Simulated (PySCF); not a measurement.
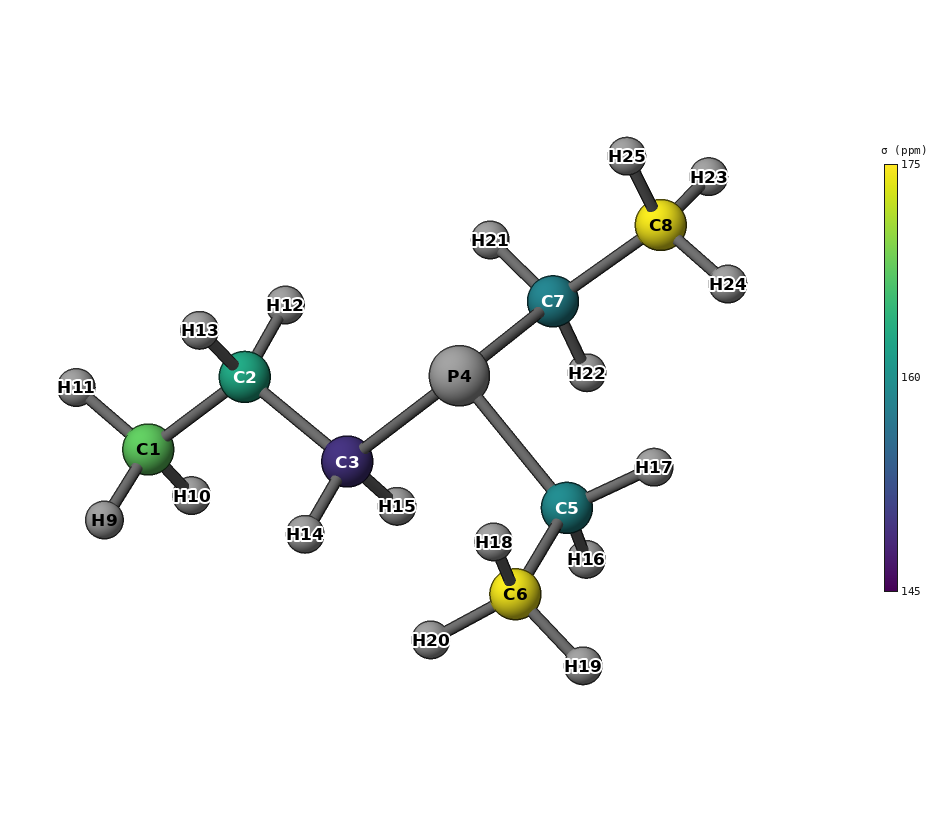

Atoms are coloured by their isotropic NMR shieldings (C only, the others grey). Computed geometry: GFN2-xTB optimisation. No frequency run is at hand to confirm it as a minimum. Method: GIAO PBE0/pcSseg-1 NMR shielding, non-relativistic, gas phase (PySCF 2.14.0).

Which C atom is the most shielded (lowest chemical shift)?

Answer. C6, C8 (174.5 ppm).

Which C atom is the least shielded (highest chemical shift)?

Answer. C3 (149.5 ppm).

How wide is the range of C shifts?

Answer. 25.0 ppm.

Give the isotropic NMR shieldings of the C atoms atom by atom.

```json
{"atom": "C1", "σ (ppm)": "167.7"}
{"atom": "C2", "σ (ppm)": "163.0"}
{"atom": "C3", "σ (ppm)": "149.5"}
{"atom": "C5", "σ (ppm)": "159.2"}
{"atom": "C6", "σ (ppm)": "174.5"}
{"atom": "C7", "σ (ppm)": "158.4"}
{"atom": "C8", "σ (ppm)": "174.5"}
```

The geometry is semi-empirical. Around P such bond lengths and angles can be off by a tenth of an ångström or more and by several degrees, and values that hang on the shape move with them.

Cost: the PBE0/pcSseg-1 NMR shielding run behind this (25 atoms in its input) needed 2 min of wall time on one thread (processor not recorded).
